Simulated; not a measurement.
CH10O2Si3

The calculation's input:

```
crystal:
  periodic: [false, false, false]
  atoms:
    - { symbol: O, position_ang: [0.0947, 2.5054, 2.5439] }
    - { symbol: Si, position_ang: [-0.7342, 1.0969, 2.3636] }
    - { symbol: O, position_ang: [-0.143, 0.3303, 1.0287] }
    - { symbol: Si, position_ang: [-0.2779, -1.0667, 0.1975] }
    - { symbol: C, position_ang: [0.8436, -1.3464, -1.1972] }
    - { symbol: Si, position_ang: [0.4771, -0.0465, -2.4563] }
    - { symbol: H, position_ang: [0.6021, 2.8129, 1.7672] }
    - { symbol: H, position_ang: [0.56598, 1.01946, 1.0788] }
    - { symbol: H, position_ang: [-2.1707, 1.3641, 2.2092] }
    - { symbol: H, position_ang: [-1.7508, -1.1192, -0.259] }
    - { symbol: H, position_ang: [-0.2177, -2.2027, 1.1754] }
    - { symbol: H, position_ang: [0.7466, -2.3354, -1.583] }
    - { symbol: H, position_ang: [1.8241, -1.2285, -0.8387] }
    - { symbol: H, position_ang: [0.6496, 1.3265, -1.916] }
    - { symbol: H, position_ang: [1.4034, -0.2518, -3.597] }
    - { symbol: H, position_ang: [-0.8979, -0.1612, -2.9641] }
basis:
  gaussian: { orbitals: "6-31G*" }
hamiltonian:
  xc: pbe0
relax:
  f_tol: 0.02
  max_steps: 50
output:
  orbitals: {}
```

Command:

```sh
dft run input.yaml --threads 2 --pin off --max-ram 3072MiB --backend cpu --events-out ev --progress --plain --runs-dir out
```

The fields are those of the run's last geometry, not of the input's.

Computed with RKS PBE0/6-31G* in the program.

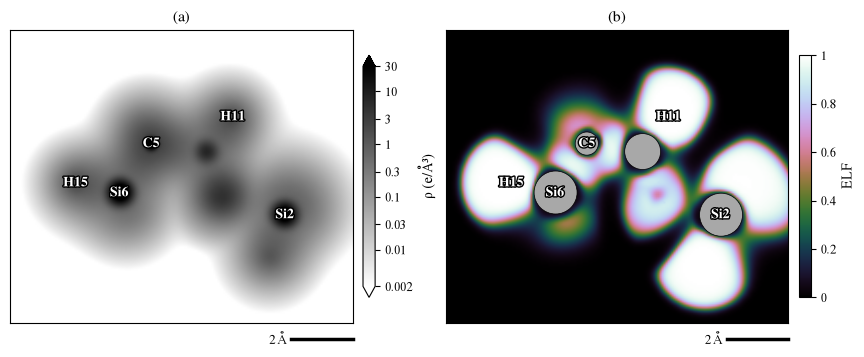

Figure 1. (a) total electron density; (b) electron localisation function on the plane of atoms C5, Si6 and H15. Grey discs cover the atomic cores in the ELF map.

**What do the fields say about this system?**

The section cuts through Si, C and H sites.
C–Si (1.89 Å): ρ is about 0.91 e/Å³ halfway; the ELF peaks at about 0.95 between the atoms; a shared electron pair.
Si–H (1.49 Å): ρ at the midpoint is about 0.78 e/Å³; the ELF climbs to about 1 towards the hydrogen, as it does in any bond to H.
The ELF also peaks beside O3 and Si2, away from the bonds: lone-pair regions.

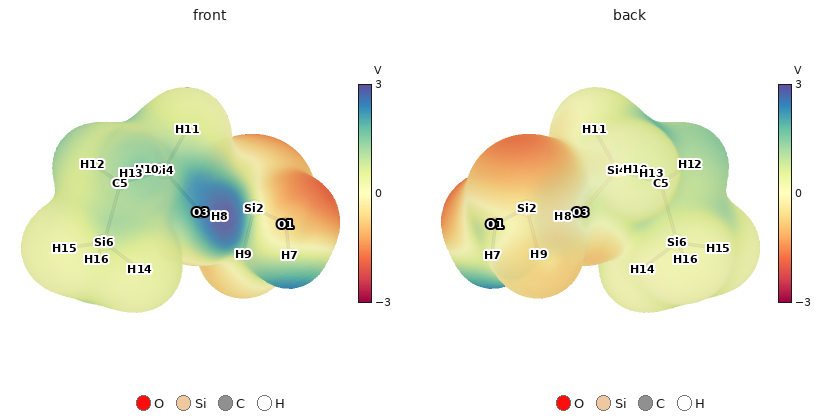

Figure 2. The molecular electrostatic potential painted on the density surface at 0.002 e/bohr³, seen from the front and from behind; red is negative and blue positive.

**Which sites attract a positive test charge, and which a negative one?**

A positive charge is drawn to the negative regions and a negative charge to the positive ones. The most negative region (about −1.8 V) lies over O1, the most positive (about +2.8 V) over H8. O1 is a likely acceptor of a hydrogen bond.

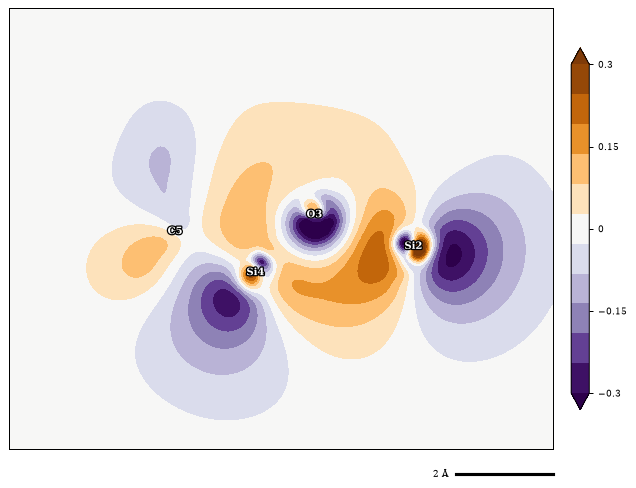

Figure 3. The LUMO on the plane of atoms O3, Si4 and C5 (values in Å⁻³ᐟ²; the overall sign is arbitrary).

**Where does this orbital lie, and at what energy?**

It lies mainly on Si2 (about 40 %), Si4 (about 25 %) and O3 (about 10 %). Its energy is −0.34 eV.

Time and hardware: the PBE0/6-31G* relaxation behind this (16 atoms in its input) needed 1.7 min of wall time on 2 threads of Intel Xeon Platinum 8559C (Emerald Rapids), with a peak memory of 0.33 GiB. The host was shared, and the program was a development build.
